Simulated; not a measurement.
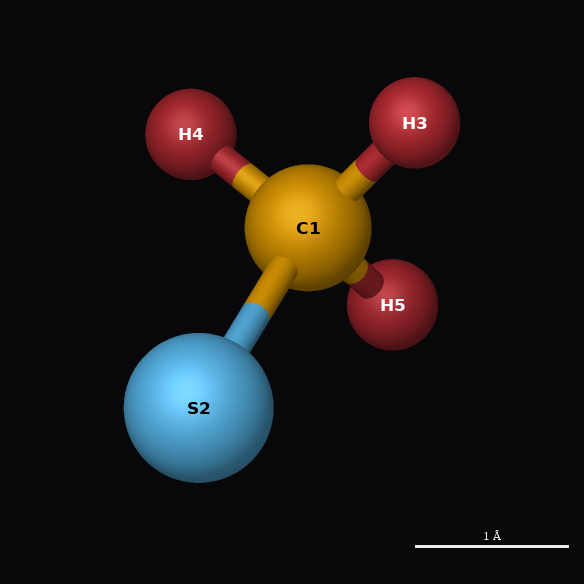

The view is orthographic, and the bar gives the scale. Charge −1, singlet. The geometry was computed by an optimisation with PBE0-D4/def2-TZVPD. No frequency run is at hand to confirm it as a minimum.

Reconstruct the coordinates (Å) as seen: x to the right, y up, z towards the viewer, origin at the mean of the atomic positions.

```xyz
5
CH3S
C    0.05   0.08  -0.08
S   -0.67  -1.11   1.10
H    0.75   0.77   0.41
H   -0.72   0.69  -0.56
H    0.60  -0.43  -0.88
```

Time and hardware: the PBE0-D4/def2-TZVPD relaxation behind this (5 atoms in its input) took 9 s of wall time on 2 threads of Intel Xeon Platinum 8488C. The host was shared, and the program was a development build.
